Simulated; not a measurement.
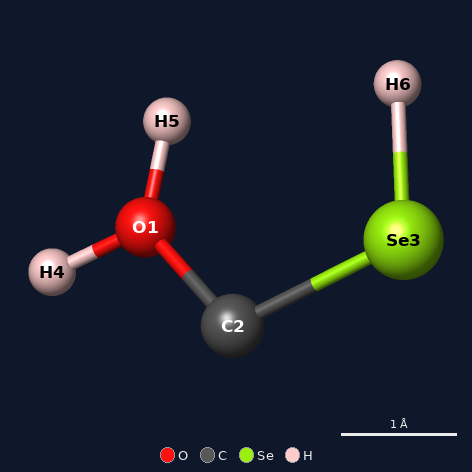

The species has charge +1 and is a spin singlet. The computed structure is the end point of a PBE0-D4/def2-TZVP optimisation. No frequency run is at hand to confirm it as a minimum.

Give the bond lengths.

```
  bond  length (Å)
 O1–C2       1.429
 O1–H4       0.975
 O1–H5       0.984
C2–Se3       1.794
Se3–H6       1.494
```

Run time: the PBE0-D4/def2-TZVP run behind this (6 atoms in its input) needed 22 s of wall time on 2 threads of Arm Neoverse V1. The host was shared with other jobs. The program was a development build.
